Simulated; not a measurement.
# Ca on the Y(0001) surface

Ca atoms on one face of a Y(0001) slab of four planes, one for every four atoms of the outermost plane. The atoms were relaxed with PBE. Deeper planes are drawn paler.

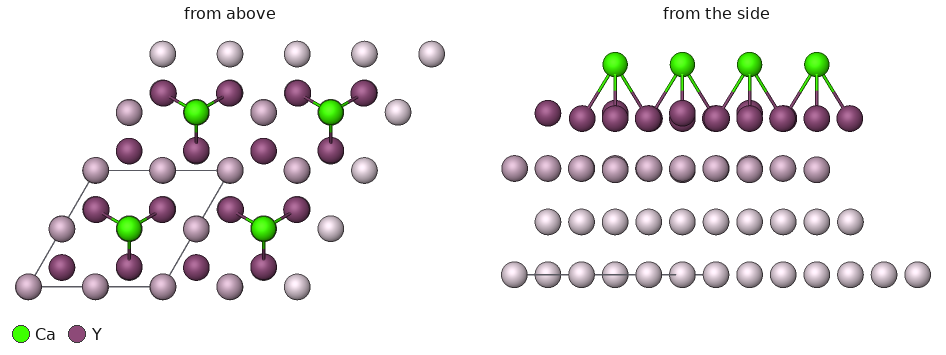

Each Ca sits in a hollow between three atoms, 2.86 Å above the outermost plane of Y, with Ca–Y distances of 3.59 Å. An atom of the second plane lies straight below, which makes it the hcp hollow. Whether another site would be lower in energy isn't told by this run.

Cost of the run (relaxation of atoms and DOS, PBE, CaY16, 17 atoms, k-mesh 5×5×1, cutoff 420 eV): 4 min of wall time on 8 threads of Arm Neoverse N1, shared host.
